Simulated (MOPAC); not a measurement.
# C2H6O2Si (SMILES C[SiH](O)C=O) at MNDOD

What is the vertical ionisation energy of C2H6O2Si at MNDOD? 

The results are computed with MOPAC 23.2.5.

6 further runs of the same task are left out: 2 that didn't finish, 4 set aside as unsound or not needed.

## Step 1: The system as given

The species is C2H6O2Si (11 atoms), meant as a singlet with charge 0. As SMILES, `C[SiH](O)C=O`. The shape was relaxed beforehand at MNDOD. This is one conformer, not always the lowest.

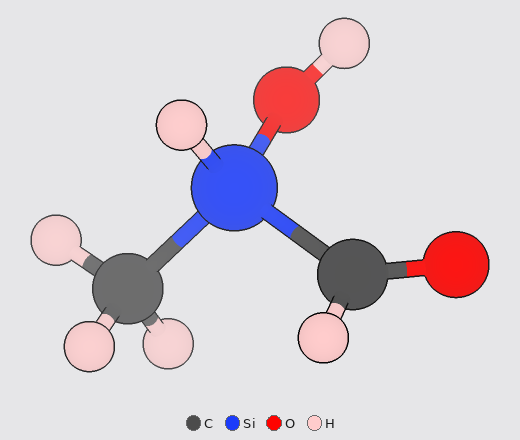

Viewed from a chosen angle; carbon dark grey, silicon blue, oxygen red, hydrogen pink.

## Step 2: The harmonic vibrations at MNDOD

Input file mol.mop:

```
MNDOD FORCE THERMO(298,398,100) AUX(PRECISION=9) THREADS=1
frequencies of C2H6O2Si

C     -0.788472 1     1.205334 1     0.630631 1
Si     0.312205 1    -0.296570 1     0.400917 1
O      1.932545 1     0.224788 1     0.367941 1
C     -0.196453 1    -1.224962 1    -1.196618 1
O      0.562294 1    -1.495228 1    -2.124636 1
H     -0.679976 1     1.931551 1    -0.209419 1
H     -0.537123 1     1.742073 1     1.576652 1
H     -1.862704 1     0.907275 1     0.686855 1
H      0.075767 1    -1.237058 1     1.440635 1
H      2.698078 1    -0.308479 1     0.219148 1
H     -1.270970 1    -1.547088 1    -1.261579 1
```

Launch:

```
$ mopac mol.mop
```

mol.out:

```text
MOPAC v23.2.5
MNDOD CALCULATION RESULTS
[...]
           Empirical Formula: C2 H6 O2 Si  =    11 atoms
      MOLECULAR POINT GROUP   :   C1
[...]
 DIPOLE           X         Y         Z       TOTAL
 POINT-CHG.    -0.752     0.391     1.382     1.621
 HYBRID         0.006    -0.436    -0.081     0.444
 SUM           -0.746    -0.045     1.301     1.500
          GRADIENT NORM =   0.15299
[...]
          ZERO POINT ENERGY      51.943 KCAL/MOL
[...]
 FREQUENCY            68.68         C  1 -- Si 2         +21.0% (565.4%)      0.1%
[...]
 FREQUENCY           142.96         C  1 -- H  7         +33.0% (424.0%)      0.0%
[...]
 FREQUENCY          3230.84         C  1 -- H  7         +57.0% ( 77.5%)     98.5%
[...]
 FREQUENCY          3233.69         C  1 -- H  6         +61.6% ( 80.6%)     99.1%
[...]
 FREQUENCY          3298.97         C  1 -- H  6         +35.7% ( 57.9%)     96.7%
[...]
 FREQUENCY          4003.21         O  3 -- H 10         +99.6% (100.0%)     99.9%
[...]
   TEMP. (K)   PARTITION FUNCTION   H.O.F.    ENTHALPY  HEAT CAPACITY ENTROPY
                                   KCAL/MOL   CAL/MOLE    CAL/K/MOL  CAL/K/MOL
 298.00  VIB.     0.4778D+02                  2763.4710    17.9818    16.9575
         ROT.     0.1516D+06                   888.3052     2.9809    26.6874
         INT.     0.7246D+07                  3651.7762    20.9627    43.6449
         TRA.     0.8277D+27                  1480.5087     4.9681    39.4068
         TOT.                     -119.209    5132.2849    25.9308    83.0517
 298.00  VIB.     0.4778D+02                  2763.4710    17.9818    16.9575
         ROT.     0.1516D+06                   888.3052     2.9809    26.6874
[...]
           FORCE CONSTANT IN CARTESIAN COORDINATES (Millidynes/A)
    ATOM   CHEMICAL       X               Y               Z
   NUMBER   SYMBOL  FORCE CONSTANT  FORCE CONSTANT  FORCE CONSTANT
      1       C        6.803154        8.224229        8.178451
      2      Si        6.199024        7.516813        5.164391
      3       O        8.829136        6.023659        0.388520
      4       C        8.816010        8.094892       11.054340
      5       O        7.465296        3.071082        9.064517
      6       H        1.416378        1.717268        4.122469
      7       H        1.354894        1.886915        3.995770
      8       H        1.355829        5.196471        0.682238
      9       H        0.732260        1.155100        2.173889
     10       H        7.883968        1.504967        0.053158
[...]
 * JOB ENDED NORMALLY *
[...]
```

It took 0.38 s on 1 thread of Arm Neoverse N1, shared host.

## Step 3: The doublet cation: the energy at MNDOD

Input file calc.mop:

```
MNDOD CHARGE=1 DISP 1SCF DOUBLET UHF AUX(PRECISION=9) THREADS=1
C2H6O2Si energy

C -0.788472 1 1.205334 1 0.630631 1
Si 0.312205 1 -0.296570 1 0.400917 1
O 1.932545 1 0.224788 1 0.367941 1
C -0.196453 1 -1.224962 1 -1.196618 1
O 0.562294 1 -1.495228 1 -2.124636 1
H -0.679976 1 1.931551 1 -0.209419 1
H -0.537123 1 1.742073 1 1.576652 1
H -1.862704 1 0.907275 1 0.686855 1
H 0.075767 1 -1.237058 1 1.440635 1
H 2.698078 1 -0.308479 1 0.219148 1
H -1.270970 1 -1.547088 1 -1.261579 1
```

Launch:

```
$ mopac calc.mop
```

calc.out (excerpt; [...] marks lines left out):

```text
MOPAC v23.2.5
MNDOD CALCULATION RESULTS
[...]
           Empirical Formula: C2 H6 O2 Si  =    11 atoms
      MOLECULAR POINT GROUP   :   C1
[...]
     SCF FIELD WAS ACHIEVED
[...]
                              SUM =        103.79090 KCAL/MOL = FINAL HEAT OF FORMATION
          TOTAL ENERGY            =      -1063.72905 EV
          ELECTRONIC ENERGY       =      -3157.20049 EV
          CORE-CORE REPULSION     =       2093.47144 EV
          COSMO AREA              =        126.48 SQUARE ANGSTROMS
          COSMO VOLUME            =        116.09 CUBIC ANGSTROMS
          IONIZATION POTENTIAL    =         17.081179 EV
          ALPHA SOMO LUMO (EV)    =        -17.115 -7.398
          BETA  SOMO LUMO (EV)    =        -17.081 -9.013
          NO. OF ALPHA ELECTRONS  =         15
          NO. OF BETA  ELECTRONS  =         14
          MOLECULAR WEIGHT        =         90.1537         POINT GROUP:  C1
[...]
                             CARTESIAN COORDINATES
   1    C       -0.788472000     1.205334000     0.630631000
[...]
              NET ATOMIC CHARGES AND DIPOLE CONTRIBUTIONS
  ATOM NO.   TYPE          CHARGE      No. of ELECS.   s-Pop       p-Pop       d-Pop
    1          C          -0.253550        4.2536     1.25993     2.99362
    2         Si           0.891623        3.1084     1.00197     1.68572     0.42069
    3          O          -0.406020        6.4060     1.74968     4.65634
    4          C           0.063005        3.9370     1.37067     2.56632
    5          O           0.153234        5.8468     1.88132     3.96544
    6          H           0.066147        0.9339     0.93385
    7          H           0.104486        0.8955     0.89551
    8          H           0.060606        0.9394     0.93939
    9          H          -0.196477        1.1965     1.19648
   10          H           0.278544        0.7215     0.72146
   11          H           0.238402        0.7616     0.76160
 DIPOLE           X         Y         Z       TOTAL
 POINT-CHG.    -1.941    -2.453    -2.153     3.797
 HYBRID        -0.286    -0.593    -0.529     0.844
 SUM           -2.226    -3.046    -2.682     4.629
[...]
                    (S**2)  =    0.761623
[...]
 * JOB ENDED NORMALLY *
[...]
```

Wall time 0.04 s (1 thread of Arm Neoverse N1, shared host).

## Step 4: Outcome

Level: MNDOD.

| quantity | value |
| --- | --- |
| run 2, MNDOD: heat of formation | -119.2 kcal/mol |
| run 2, MNDOD: lowest harmonic wavenumber | 69 cm⁻¹ |
| run 2, MNDOD: highest harmonic wavenumber | 4003 cm⁻¹ |
| run 2, MNDOD: zero-point energy | 217.3 kJ/mol |
| doublet cation: total energy | -39.09132 Eh |
| doublet cation: HOMO energy (over α and β) | -17.08 eV |
| doublet cation: LUMO energy (over α and β) | -9.01 eV |
| doublet cation: heat of formation | 103.8 kcal/mol |
| doublet cation: ⟨S²⟩ | 0.762 |
| vertical ionisation energy (to the doublet cation) | 9.670 eV |

In words: The vertical ionisation energy comes to 9.67 eV (933 kJ/mol). All 27 modes (run 2, MNDOD) are real, so the shape is a minimum at this level.
